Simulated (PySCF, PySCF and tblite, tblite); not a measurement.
# C8H4Cl2O2: telling isomers apart by computed NMR

Aim: see whether computed shieldings tell isomers of C8H4Cl2O2 apart.

Programs: PySCF 2.14.0 with density-fitted response routines of our own, and tblite 0.8.0. All values are computed, except where a source is named. Atoms count from 0 throughout.

## (1) The molecule as given

16 atoms, charge 0, multiplicity 1; geometry from: MMFF94s geometry. This is the first candidate.

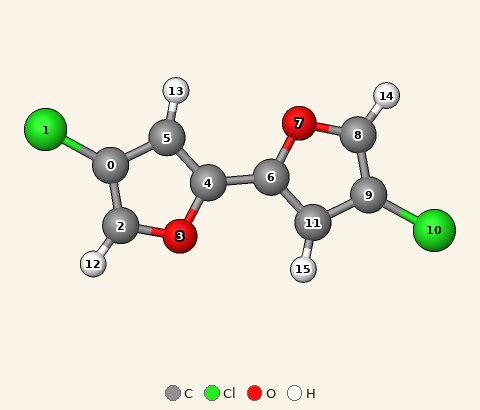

The starting geometry (carbon grey, chlorine green, oxygen red, hydrogen white), atoms numbered.

## (2) GFN2-xTB relaxation, isomer A, conformer 1

The job: settings as JSON, then the geometry in Å.

```
{"job": {"xc": "GFN2-xTB", "basis": "xTB", "kind": "relax"}, "charge": 0, "multiplicity": 1}
C      2.915900     0.340300     0.621900
Cl     4.374800     1.147900     0.853700
C      2.709300    -1.003500     0.443100
O      1.374900    -1.247300     0.271100
C      0.709300    -0.057900     0.367500
C      1.630200     0.952500     0.570000
C     -0.710700     0.058900     0.231200
O     -1.370400     1.259100     0.319600
C     -2.696000     0.996300     0.156400
C     -2.912500    -0.344700    -0.023400
Cl    -4.383700    -1.145600    -0.270200
C     -1.639900    -0.956700     0.024000
H      3.347000    -1.859300     0.409000
H      1.408800     2.003500     0.674900
H     -3.356300     1.868900     0.198000
H     -1.408300    -2.003500    -0.070400
```

On the command line:

```sh
OMP_NUM_THREADS=1 python ens_run.py task.json out
```

The driver reads the study from task.json and runs its stages one after another.

Standard output:

```text
step      E/eV     max force
  0    -990.24798    1.319
  1    -990.31202    0.642
  2    -990.32863    0.375
  3    -990.34038    0.275
  4    -990.35156    0.241
  5    -990.35712    0.184
  6    -990.36219    0.140
  7    -990.36548    0.136
  8    -990.36727    0.102
  9    -990.36801    0.059
 10    -990.36841    0.047
 11    -990.36873    0.043
 12    -990.36900    0.039
 13    -990.36900    0.039
 14    -990.36910    0.032
 15    -990.36920    0.021
 16    -990.36922    0.018
 17    -990.36927    0.017
 18    -990.36930    0.015
 19    -990.36932    0.013
 20    -990.36934    0.010
 21    -990.36935    0.008
 22    -990.36935    0.005
 23    -990.36936    0.005
 24    -990.36936    0.004
```

Relaxing gained 0.121 eV and moved the atoms by 0.04 Å on average (rms).

GFN2-xTB relaxation, isomer A, conformer 2:

The job: settings as JSON, then the geometry in Å.

```
{"job": {"xc": "GFN2-xTB", "basis": "xTB", "kind": "relax"}, "charge": 0, "multiplicity": 1}
C      2.918800    -0.118200    -0.249300
Cl     4.430500     0.488400    -0.684000
C      2.619800    -1.326700     0.328900
O      1.270200    -1.426500     0.504200
C      0.684100    -0.281300     0.061000
C      1.675900     0.557700    -0.428000
C     -0.731600    -0.064800     0.100000
O     -1.590100    -1.001100     0.618400
C     -2.849800    -0.510100     0.519900
C     -2.832100     0.740500    -0.041100
Cl    -4.140400     1.762300    -0.372800
C     -1.474500     1.025800    -0.312200
H      3.195200    -2.168600     0.656000
H      1.540100     1.539600    -0.854800
H     -3.645600    -1.139400     0.889900
H     -1.078100     1.931500    -0.747500
```

Standard output:

```text
step      E/eV     max force
  0    -990.24435    1.166
  1    -990.29308    0.490
  2    -990.30160    0.266
  3    -990.30905    0.223
  4    -990.31685    0.197
  5    -990.31996    0.155
  6    -990.32208    0.092
  7    -990.32342    0.094
  8    -990.32441    0.073
  9    -990.32500    0.071
 10    -990.32546    0.055
 11    -990.32595    0.056
 12    -990.32654    0.059
 13    -990.32704    0.048
 14    -990.32734    0.051
 15    -990.32754    0.054
 16    -990.32778    0.052
 17    -990.32820    0.071
 18    -990.32890    0.088
 19    -990.32993    0.097
 20    -990.33115    0.105
 21    -990.33218    0.080
 22    -990.33278    0.047
 23    -990.33302    0.031
 24    -990.33302    0.031
 25    -990.33308    0.025
 26    -990.33317    0.022
 27    -990.33320    0.019
 28    -990.33328    0.015
 29    -990.33331    0.015
 30    -990.33333    0.011
 31    -990.33334    0.011
 32    -990.33335    0.007
 33    -990.33336    0.007
 34    -990.33336    0.004
 35    -990.33336    0.003
```

Gain 0.089 eV; displacement 0.07 Å root mean square.

## (3) Shieldings, isomer A, conformer 1: PBE0/pcSseg-1

The job: settings as JSON, then the geometry in Å.

```
{"job": {"xc": "PBE0", "basis": "pcSseg-1", "kind": "nmr", "pop": true}, "charge": 0, "multiplicity": 1}
C      2.885061     0.349184     0.619471
Cl     4.396662     1.105181     0.854555
C      2.659180    -0.986880     0.439074
O      1.345077    -1.213251     0.285433
C      0.714510    -0.022017     0.366171
C      1.623393     0.986358     0.573597
C     -0.715588     0.022039     0.232831
O     -1.345543     1.213601     0.313816
C     -2.659590     0.988152     0.158531
C     -2.886097    -0.347618    -0.023358
Cl    -4.397817    -1.102315    -0.262064
C     -1.624852    -0.985664     0.023617
H      3.322046    -1.827042     0.403312
H      1.417624     2.030369     0.677745
H     -3.322004     1.828617     0.194566
H     -1.419660    -2.029770    -0.080830
```

Standard output:

```text
coarse grid: 16592 points
cycle   1  E = -1376.9968747360  dE =  2.771e+00  |g| = 5.533e-01  |ddm| = 4.452e+00
cycle   2  E = -1376.9594900930  dE =  3.738e-02  |g| = 7.355e-01  |ddm| = 1.031e+00
cycle   3  E = -1377.0551922986  dE = -9.570e-02  |g| = 1.125e-01  |ddm| = 6.035e-01
cycle   4  E = -1377.0570532603  dE = -1.861e-03  |g| = 5.469e-02  |ddm| = 1.309e-01
cycle   5  E = -1377.0577491756  dE = -6.959e-04  |g| = 1.251e-02  |ddm| = 6.113e-02
cycle   6  E = -1377.0577845712  dE = -3.540e-05  |g| = 3.958e-03  |ddm| = 1.624e-02
cycle   7  E = -1377.0577874509  dE = -2.880e-06  |g| = 1.720e-03  |ddm| = 4.908e-03
final grid: 157064 points
cycle   8  E = -1377.1474557967  dE = -3.671e-05  |g| = 1.448e-02  |ddm| = 4.756e-02
cycle   9  E = -1377.1473905696  dE =  6.523e-05  |g| = 2.368e-02  |ddm| = 2.831e-02
cycle  10  E = -1377.1474922789  dE = -1.017e-04  |g| = 2.184e-03  |ddm| = 1.927e-02
cycle  11  E = -1377.1474932723  dE = -9.933e-07  |g| = 6.360e-04  |ddm| = 2.469e-03
cycle  12  E = -1377.1474933625  dE = -9.023e-08  |g| = 1.552e-04  |ddm| = 6.598e-04
cycle  13  E = -1377.1474933678  dE = -5.259e-09  |g| = 5.533e-05  |ddm| = 1.808e-04
cycle  14  E = -1377.1474933684  dE = -6.312e-10  |g| = 1.944e-05  |ddm| = 6.651e-05
converged SCF energy = -1377.1474933684

GIAO shielding tensors (ppm)
atom      isotropic    diamagn.    paramagn.     s11        s22        s33       span
  0 C       55.372     260.183    -204.811    -19.010     66.412    118.714    137.724
  1 Cl     826.664    1144.014    -317.350    641.286    821.503   1017.204    375.918
  2 C       42.940     246.093    -203.153    -31.453     57.038    103.234    134.686
  3 O       56.968     395.554    -338.586    -79.145     -0.797    250.846    329.991
  4 C       34.951     249.168    -214.218    -31.012     37.576     98.288    129.300
  5 C       71.634     250.858    -179.224      1.562     62.687    150.653    149.091
  6 C       34.951     249.514    -214.563    -31.018     37.581     98.291    129.309
  7 O       56.959     395.605    -338.647    -79.113     -0.820    250.809    329.922
  8 C       42.940     246.224    -203.284    -31.461     57.035    103.245    134.705
  9 C       55.365     259.983    -204.618    -19.015     66.411    118.699    137.715
 10 Cl     826.633    1144.110    -317.477    641.247    821.446   1017.207    375.960
 11 C       71.644     250.830    -179.186      1.587     62.687    150.659    149.072
 12 H       24.293      29.001      -4.708     20.791     25.240     26.848      6.057
 13 H       24.777      32.642      -7.865     20.787     24.813     28.732      7.945
 14 H       24.294      29.036      -4.742     20.792     25.241     26.849      6.057
 15 H       24.778      32.645      -7.867     20.789     24.815     28.729      7.940
```

Run time: 63 s. Hardware: 1 thread of Arm Neoverse V1, shared host.

In short: HOMO -6.24 eV, LUMO -1.36 eV; dipole 0.00 D.

The fields below are evaluated on a grid from the run's orbitals.

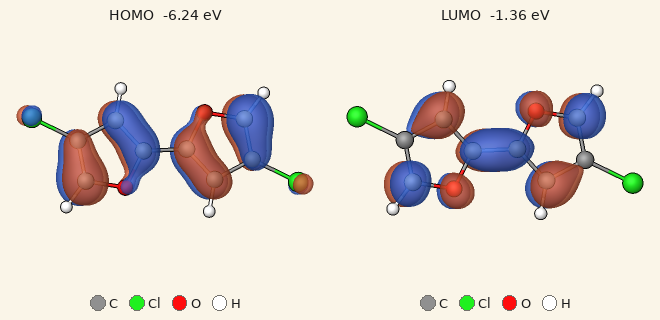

PBE0/pcSseg-1 orbitals near the gap, drawn at the value that encloses 70 % of each; the two colours are the two signs.

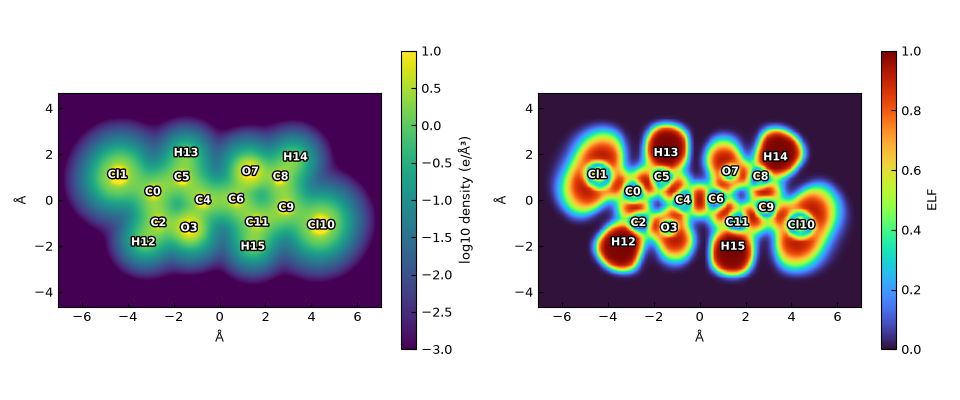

Density (left) and ELF (right) in a plane through or near 16 of the atoms.

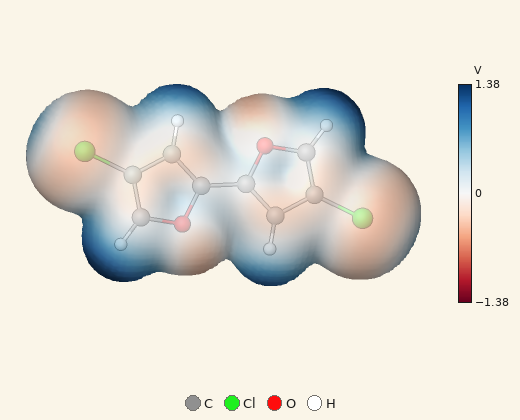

Electrostatic potential on the surface of density 0.002 e/bohr³; red is low, blue high. It runs from -0.40 V near Cl1 to 1.38 V near H12.

## (4) Shieldings, isomer A, conformer 2: PBE0/pcSseg-1

The job: settings as JSON, then the geometry in Å.

```
{"job": {"xc": "PBE0", "basis": "pcSseg-1", "kind": "nmr", "pop": false}, "charge": 0, "multiplicity": 1}
C      2.892399    -0.136638    -0.237925
Cl     4.468914     0.380712    -0.635992
C      2.542616    -1.327056     0.336898
O      1.214182    -1.382539     0.499865
C      0.693370    -0.229120     0.032047
C      1.694343     0.585728    -0.440269
C     -0.727287    -0.017174     0.082614
O     -1.527825    -0.974507     0.595397
C     -2.790222    -0.532031     0.526087
C     -2.816859     0.715944    -0.032259
Cl    -4.197583     1.675993    -0.321165
C     -1.477412     1.059978    -0.324974
H      3.125581    -2.166664     0.655858
H      1.595416     1.559028    -0.870187
H     -3.568572    -1.169686     0.892225
H     -1.128661     1.966976    -0.769630
```

Standard output:

```text
coarse grid: 16592 points
cycle   1  E = -1376.9924999270  dE =  2.784e+00  |g| = 5.598e-01  |ddm| = 4.480e+00
cycle   2  E = -1376.9502209381  dE =  4.228e-02  |g| = 7.603e-01  |ddm| = 1.062e+00
cycle   3  E = -1377.0512190330  dE = -1.010e-01  |g| = 1.315e-01  |ddm| = 6.297e-01
cycle   4  E = -1377.0536653163  dE = -2.446e-03  |g| = 6.876e-02  |ddm| = 1.636e-01
cycle   5  E = -1377.0548030120  dE = -1.138e-03  |g| = 1.335e-02  |ddm| = 8.064e-02
cycle   6  E = -1377.0548422058  dE = -3.919e-05  |g| = 4.821e-03  |ddm| = 1.900e-02
cycle   7  E = -1377.0548467290  dE = -4.523e-06  |g| = 2.065e-03  |ddm| = 6.061e-03
final grid: 157064 points
cycle   8  E = -1377.1445681552  dE = -3.259e-05  |g| = 1.400e-02  |ddm| = 5.360e-02
cycle   9  E = -1377.1444963148  dE =  7.184e-05  |g| = 2.393e-02  |ddm| = 2.988e-02
cycle  10  E = -1377.1446019260  dE = -1.056e-04  |g| = 2.631e-03  |ddm| = 2.073e-02
cycle  11  E = -1377.1446035068  dE = -1.581e-06  |g| = 7.256e-04  |ddm| = 3.250e-03
cycle  12  E = -1377.1446036250  dE = -1.182e-07  |g| = 1.767e-04  |ddm| = 7.703e-04
cycle  13  E = -1377.1446036316  dE = -6.591e-09  |g| = 6.388e-05  |ddm| = 2.083e-04
cycle  14  E = -1377.1446036325  dE = -8.986e-10  |g| = 1.886e-05  |ddm| = 7.314e-05
converged SCF energy = -1377.1446036325

GIAO shielding tensors (ppm)
atom      isotropic    diamagn.    paramagn.     s11        s22        s33       span
  0 C       55.721     259.556    -203.835    -18.522     66.772    118.914    137.436
  1 Cl     827.356    1144.200    -316.844    641.777    821.938   1018.354    376.578
  2 C       43.185     246.231    -203.046    -30.244     55.817    103.983    134.227
  3 O       50.411     393.481    -343.070    -94.289    -12.939    258.461    352.750
  4 C       35.793     249.403    -213.610    -26.188     35.101     98.466    124.654
  5 C       72.150     252.112    -179.961      2.979     65.923    147.549    144.570
  6 C       35.789     249.406    -213.617    -26.200     35.096     98.471    124.671
  7 O       50.408     393.477    -343.069    -94.277    -13.034    258.534    352.811
  8 C       43.194     246.228    -203.034    -30.198     55.790    103.990    134.188
  9 C       55.743     259.554    -203.812    -18.451     66.760    118.919    137.370
 10 Cl     827.349    1144.197    -316.848    641.742    821.961   1018.343    376.600
 11 C       72.155     252.113    -179.958      2.975     65.936    147.554    144.579
 12 H       24.304      28.675      -4.370     20.796     25.245     26.871      6.075
 13 H       24.914      33.666      -8.752     21.001     24.634     29.108      8.108
 14 H       24.306      28.675      -4.369     20.795     25.252     26.871      6.076
 15 H       24.913      33.666      -8.753     20.999     24.634     29.106      8.106
```

Wall time 51 s (1 thread of Arm Neoverse V1, shared host).

This run: HOMO -6.23 eV, LUMO -1.36 eV; dipole 0.31 D.

## (5) The ensemble, isomer A: properties at PBE0/pcSseg-1

The job: settings as JSON, then the geometry in Å.

```
{"job": {"study": "conf", "smiles": "Clc1coc(-c2cc(Cl)co2)c1", "search": {"seed": 4649, "n_embed": 200, "ff_keep": 30, "window": 2.5, "nmax": 7, "temps": [250, 298.15, 350], "t_ref": 298.15, "order": 0.002}, "level": {"nmr": {"xc": "PBE0", "basis": "pcSseg-1"}}, "kind": "conf"}, "charge": 0, "multiplicity": 1}
C      2.885061     0.349184     0.619471
Cl     4.396662     1.105181     0.854555
C      2.659180    -0.986880     0.439074
O      1.345077    -1.213251     0.285433
C      0.714510    -0.022017     0.366171
C      1.623393     0.986358     0.573597
C     -0.715588     0.022039     0.232831
O     -1.345543     1.213601     0.313816
C     -2.659590     0.988152     0.158531
C     -2.886097    -0.347618    -0.023358
Cl    -4.397817    -1.102315    -0.262064
C     -1.624852    -0.985664     0.023617
H      3.322046    -1.827042     0.403312
H      1.417624     2.030369     0.677745
H     -3.322004     1.828617     0.194566
H     -1.419660    -2.029770    -0.080830
```

Standard output:

```text
conformer  sym    E(xTB)   E(DFT)   G(298.15 K)  weight  dipole/D
    1     C2h     0.000    0.000    0.000   0.9517    0.001
    2     C2v     0.830    1.778    1.766   0.0483    0.309

mean shielding (ppm) by class
class atoms           250 K   298.15 K      350 K
  0 C  0,9           55.379     55.386     55.395
  1 Cl 1,10         826.668    826.683      826.7
  2 C  2,8           42.947     42.952     42.958
  3 O  3,7           56.781     56.647     56.486
  4 C  4,6           34.974     34.991     35.012
  5 C  5,11          71.654     71.664     71.677
  6 H  12,14         24.294     24.294     24.294
  7 H  13,15         24.781     24.784     24.787
```

Run time: 1.9 min. Hardware: 1 thread of Arm Neoverse V1, shared host. This counts the runs that the step sums up.

The search (ETKDG and KDG, MMFF94s, GFN2-xTB) embedded 200 structures, kept 2 distinct ones after the force field and 2 after xTB; 2 were carried on (window 2.5 kcal/mol at the search's own energies). Energies: PBE0/pcSseg-1 with D3(BJ).

The conformers at 298 K:

| no. | group | mirror pair | ΔE xTB | ΔE DFT | ΔG | weight (%) | μ (D) | O3–C4–C6–O7 (°) | A, B, C (GHz) |
| --- | --- | --- | --- | --- | --- | --- | --- | --- | --- |
| 1 | C2h | no | 0.00 | 0.00 | 0.00 | 95.2 | 0.00 | 180 | 3.30, 0.26, 0.24 |
| 2 | C2v | no | 0.83 | 1.78 | 1.77 | 4.8 | 0.31 | 0 | 2.51, 0.27, 0.24 |

Energies in kcal/mol. ΔG holds xTB vibrations and rotation, symmetry numbers and mirror pairs.

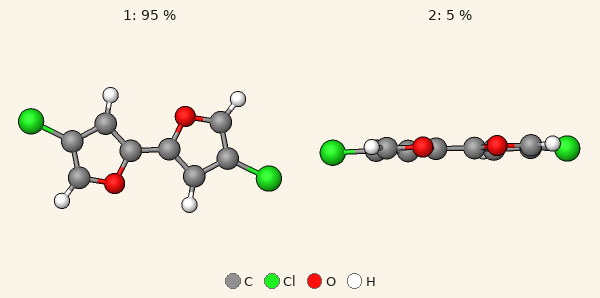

The conformers with their weights.

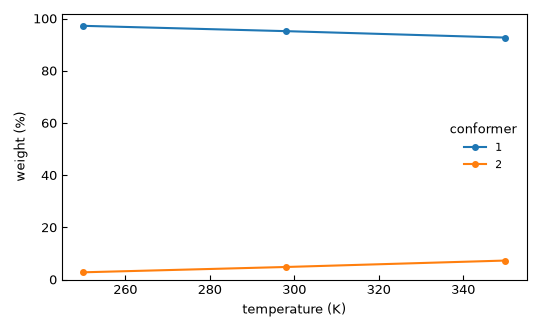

Weights against temperature.

How the weights hang on the way they are made:

| scheme | 1 | 2 | mean μ (D) |
| --- | --- | --- | --- |
| DFT free energy | 95 | 5 | 0.02 |
| DFT energy, symmetry counted | 95 | 5 | 0.02 |
| DFT energy alone | 95 | 5 | 0.02 |
| xTB energy, symmetry counted | 80 | 20 | 0.06 |
| xTB free energy | 80 | 20 | 0.06 |
| lowest conformer only | 100 | 0 | 0.00 |
| equal weights | 50 | 50 | 0.15 |
| conformers found from three starts alone | 0 | 100 | 0.31 |

Shifts against references run at the same level ($^{17}$O H2O 336.1, $^{13}$C TMS 186.9, $^{35}$Cl HCl 950, $^{1}$H TMS 31.72 ppm of shielding), by class of atoms, at 298 K:

| atoms | environment | no. 1 | no. 2 | average |
| --- | --- | --- | --- | --- |
| C4, C6 | substituted aromatic carbon next to the ring oxygen | 152.0 | 151.1 | 151.9 |
| C2, C8 | aromatic CH next to the ring oxygen | 144.0 | 143.7 | 144.0 |
| C0, C9 | aromatic carbon bearing chlorine | 131.6 | 131.2 | 131.5 |
| C5, C11 | aromatic CH | 115.3 | 114.8 | 115.3 |
| H12, H14 | hydrogen on an aromatic CH next to the ring oxygen | 7.42 | 7.41 | 7.42 |
| H13, H15 | hydrogen on an aromatic CH | 6.94 | 6.80 | 6.93 |
| Cl1, Cl10 | chlorine bonded to C | 123 | 122 | 123 |
| O3, O7 | aromatic ring oxygen | 279.1 | 285.7 | 279.4 |

## (6) GFN2-xTB relaxation, isomer B, conformer 1

The job: settings as JSON, then the geometry in Å.

```
{"job": {"xc": "GFN2-xTB", "basis": "xTB", "kind": "relax"}, "charge": 0, "multiplicity": 1}
C     -2.883100    -0.663400     0.058200
C     -2.809300     0.712100     0.009200
O     -1.497900     1.093200    -0.007600
C     -0.719300    -0.023900     0.001000
C     -1.558700    -1.138500     0.060600
Cl    -1.162900    -2.791200     0.091700
C      0.718200     0.034200    -0.016800
O      1.512400    -1.092500     0.011700
C      2.808500    -0.711200    -0.021300
C      2.886500     0.659000    -0.058200
C      1.553700     1.134600    -0.058400
Cl     1.153100     2.787000    -0.096200
H     -3.806000    -1.242200     0.099000
H     -3.528700     1.506000     0.004200
H      3.528700    -1.498500    -0.008400
H      3.797300     1.244300    -0.080200
```

Standard output:

```text
step      E/eV     max force
  0    -990.25334    1.408
  1    -990.31494    0.589
  2    -990.33784    0.368
  3    -990.35582    0.275
  4    -990.36062    0.180
  5    -990.36621    0.167
  6    -990.37036    0.155
  7    -990.37447    0.156
  8    -990.37692    0.112
  9    -990.37791    0.076
 10    -990.37833    0.068
 11    -990.37876    0.069
 12    -990.37931    0.075
 13    -990.37973    0.050
 14    -990.37995    0.028
 15    -990.37995    0.028
 16    -990.38002    0.021
 17    -990.38012    0.025
 18    -990.38015    0.024
 19    -990.38021    0.016
 20    -990.38023    0.013
 21    -990.38025    0.014
 22    -990.38026    0.011
 23    -990.38027    0.009
 24    -990.38028    0.006
 25    -990.38028    0.006
 26    -990.38028    0.005
 27    -990.38029    0.005
 28    -990.38029    0.005
 29    -990.38029    0.002
```

The energy fell by 0.127 eV, and the atoms moved 0.04 Å (root mean square).

GFN2-xTB relaxation, isomer B, conformer 2:

The job: settings as JSON, then the geometry in Å.

```
{"job": {"xc": "GFN2-xTB", "basis": "xTB", "kind": "relax"}, "charge": 0, "multiplicity": 1}
C     -2.933600     0.043700    -0.063300
C     -2.641600    -1.261100     0.187700
O     -1.284100    -1.450300     0.203700
C     -0.700400    -0.221600    -0.050500
C     -1.703500     0.708800    -0.222000
Cl    -1.574100     2.355900    -0.639600
C      0.726700    -0.092400    -0.105600
O      1.503500    -0.980100    -0.810300
C      2.798800    -0.613400    -0.686500
C      2.891000     0.498400     0.117400
C      1.569000     0.821900     0.498800
Cl     1.188800     2.095700     1.562000
H     -3.938800     0.470600    -0.128900
H     -3.223600    -2.152300     0.382300
H      3.508400    -1.218500    -1.208700
H      3.805900     1.003600     0.408400
```

Standard output:

```text
step      E/eV     max force
  0    -990.14452    1.286
  1    -990.21798    0.614
  2    -990.23288    0.275
  3    -990.24130    0.210
  4    -990.24623    0.177
  5    -990.25020    0.131
  6    -990.25295    0.137
  7    -990.25554    0.139
  8    -990.25835    0.114
  9    -990.26069    0.098
 10    -990.26189    0.066
 11    -990.26243    0.056
 12    -990.26286    0.067
 13    -990.26334    0.059
 14    -990.26378    0.049
 15    -990.26413    0.048
 16    -990.26451    0.047
 17    -990.26496    0.076
 18    -990.26547    0.077
 19    -990.26606    0.070
 20    -990.26694    0.093
 21    -990.26833    0.100
 22    -990.27014    0.136
 23    -990.27176    0.132
 24    -990.27278    0.082
 25    -990.27343    0.064
 26    -990.27406    0.064
 27    -990.27483    0.078
 28    -990.27570    0.080
 29    -990.27667    0.085
 30    -990.27766    0.081
 31    -990.27849    0.064
 32    -990.27901    0.049
 33    -990.27935    0.046
 34    -990.27966    0.057
 35    -990.28006    0.064
 36    -990.28063    0.079
 37    -990.28136    0.091
 38    -990.28210    0.082
 39    -990.28267    0.050
 40    -990.28302    0.043
 41    -990.28329    0.044
 42    -990.28364    0.058
 43    -990.28417    0.062
 44    -990.28492    0.075
 45    -990.28571    0.067
 46    -990.28648    0.076
 47    -990.28721    0.070
 48    -990.28812    0.057
 49    -990.28846    0.049
 50    -990.28904    0.055
 51    -990.28947    0.059
 52    -990.28999    0.052
 53    -990.29028    0.033
 54    -990.29028    0.033
 55    -990.29034    0.020
 56    -990.29039    0.017
 57    -990.29042    0.013
 58    -990.29045    0.012
 59    -990.29047    0.009
 60    -990.29047    0.006
 61    -990.29048    0.006
 62    -990.29048    0.003
```

Gain 0.146 eV; displacement 0.26 Å root mean square.

(Part 1 of 4 ends here.)
